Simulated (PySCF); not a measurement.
**Cl$_{2}$O$_{2}$W···C$_{4}$H$_{10}$O$_{2}$: density, localisation and related maps**

```xyz
21

W    -1.3624   -1.3587    0.0064
Cl   -0.5886   -1.3211    2.2302
Cl   -1.3284   -0.5867   -2.2190
O    -3.0174   -1.1586    0.3287
O    -1.1652   -3.0139   -0.3165
O     0.9502   -0.8999   -0.2767
C     1.6976   -1.5091   -1.3171
C     1.3960    0.3673    0.1832
C     0.3560    1.4058   -0.1751
O    -0.9106    0.9576    0.2830
C    -1.5246    1.7058    1.3197
H     2.7521   -1.5973   -1.0129
H     1.6086   -0.9376   -2.2542
H     1.2749   -2.5103   -1.4641
H     1.5169    0.2921    1.2748
H     2.3672    0.6163   -0.2708
H     0.6036    2.3770    0.2799
H     0.2825    1.5273   -1.2668
H    -1.6228    2.7576    1.0096
H    -0.9507    1.6276    2.2565
H    -2.5215    1.2747    1.4714
```

Geometry: PBE0-D3(BJ)/def2-SVP; core potentials replace the inner electrons of W.

All numbers below come from PySCF, wB97X-D/def2-SVPD, SCF density, gas phase, scalar-relativistic core potentials on the heavy atoms.

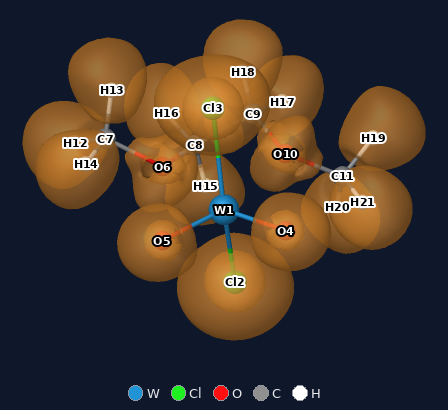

Figure 1. Isosurface of the ELF at 0.75 (orange), seen at an oblique angle. Only the valence region is drawn (cores and ρ < 0.01 e/Å³ removed).

Where are the electrons localised?

Answer. The surface consists of one region between bonded C–C atoms (shared pairs), ten regions around hydrogen nuclei, two regions on O in which the atom's valence shell and bonds are merged, two regions wrapped around Cl (the valence shell of each) and two regions wrapped around O (the valence shell of each).


W1···O6 (2.37 Å): the ELF dips to about 0.10 between them. C–O (1.42 Å): the ELF peaks at about 0.90 between the atoms: a polar covalent bond.

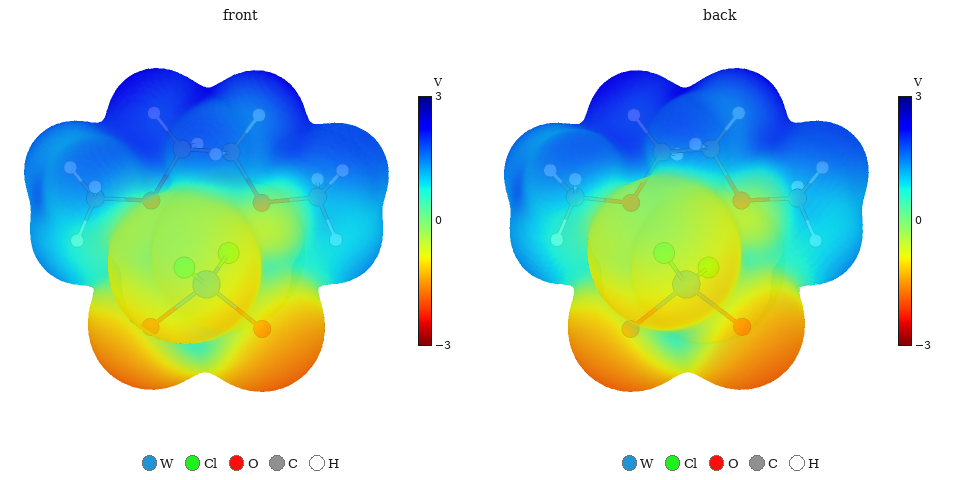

Figure 2. The molecular electrostatic potential painted on the density surface at 0.004 e/bohr³, seen from the front and from behind; red is negative and blue positive.

Which sites attract a positive test charge, and which a negative one?

Answer. A positive charge is drawn to the negative regions and a negative charge to the positive ones. The most negative region (about −1.8 V) lies over O4 and O5, the most positive (about +2.3 V) over C8, C9, H16 and H17.

How polar is the complex by this calculation?

Answer. Its dipole moment is 8.52 D.

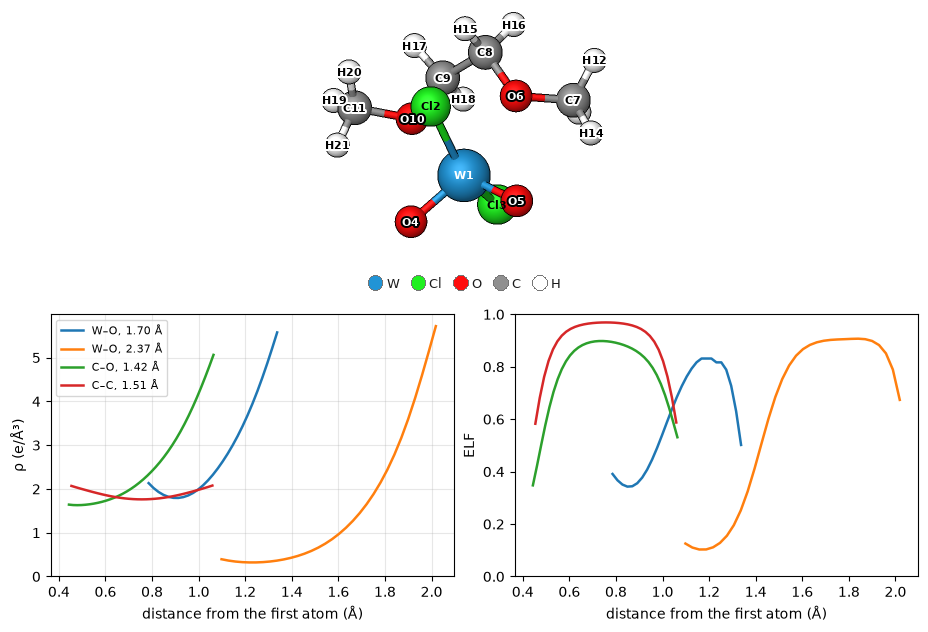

Figure 3. Electron density and ELF along straight lines between neighbouring atoms. The curves leave out the atomic cores. The structure is drawn too.

What can be read from the curves?

Answer. W–O (1.70 Å): the density is about 1.9 e/Å³ at the midpoint; the ELF peaks at about 0.85 in the valence shell of O, 0.5 Å from its nucleus, and drops to about 0.35 between the two atoms.
W1···O6 (2.37 Å): the density falls to about 0.32 e/Å³ on the way; the ELF dips to about 0.10 between them.
C–O (1.42 Å): the density is about 2 e/Å³ at the midpoint, with its minimum of 1.6 e/Å³ about 0.5 Å from C; the ELF peaks at about 0.90 between the atoms: a polar covalent bond.
C–C (1.51 Å): ρ at the midpoint is about 1.8 e/Å³; the ELF peaks at about 0.95 between the atoms; a covalent bond.

Cost: the TDDFT wB97X-D/def2-SVPD run behind this (21 atoms in its input) needed 81 s (wall time) on 2 threads of AMD EPYC 9R45, with a peak memory of 2.5 GiB. The host was shared, so the time is rough.
